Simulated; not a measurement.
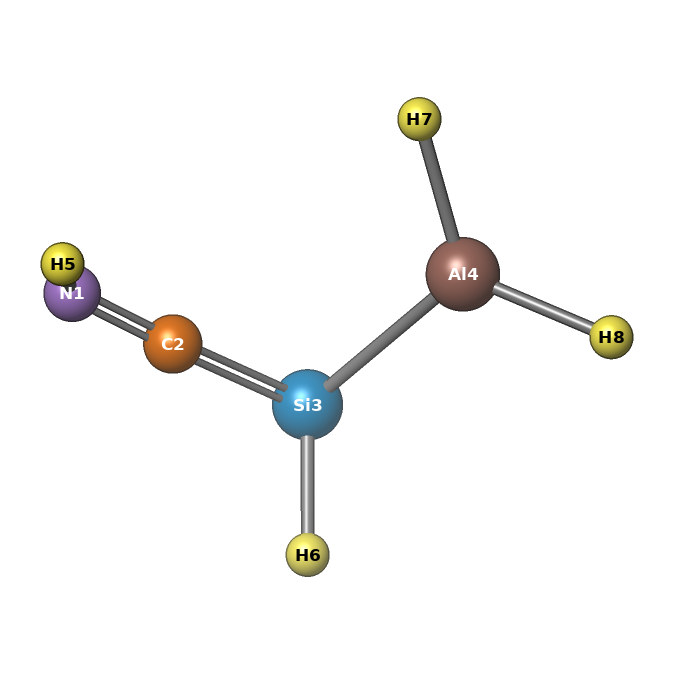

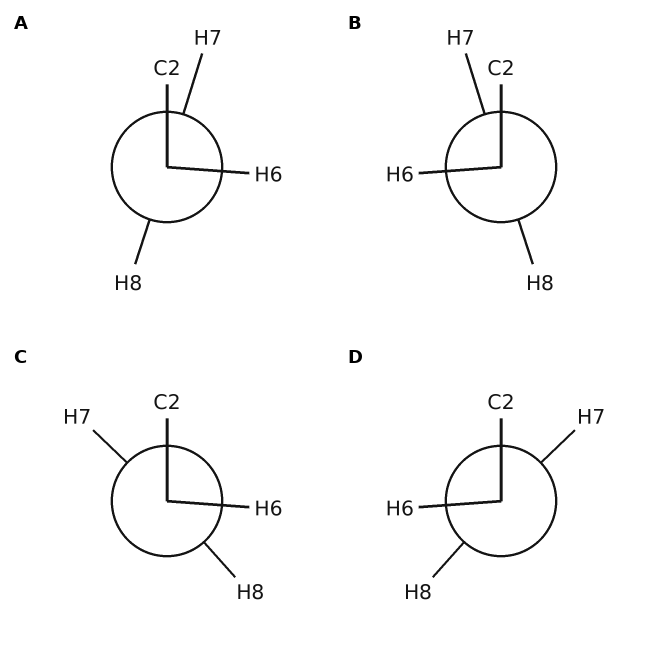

Atoms fade into the background with distance from the viewer. Bonds that would overlap in a projection are set slightly apart. Computed geometry: PBE0-D4/def2-TZVP optimisation. No frequency run is at hand to confirm it as a minimum.

> Which Newman projection shows the view along Si3–Al4, with Si3 in front?

C. The torsion angle C2–Si3–Al4–H7 is −46°, synclinal (gauche).

The PBE0-D4/def2-TZVP relaxation behind this (8 atoms in its input) took 34 s (wall time) on 2 threads of AMD EPYC 9R45. The host was shared, so the time is rough. The program was a development build.
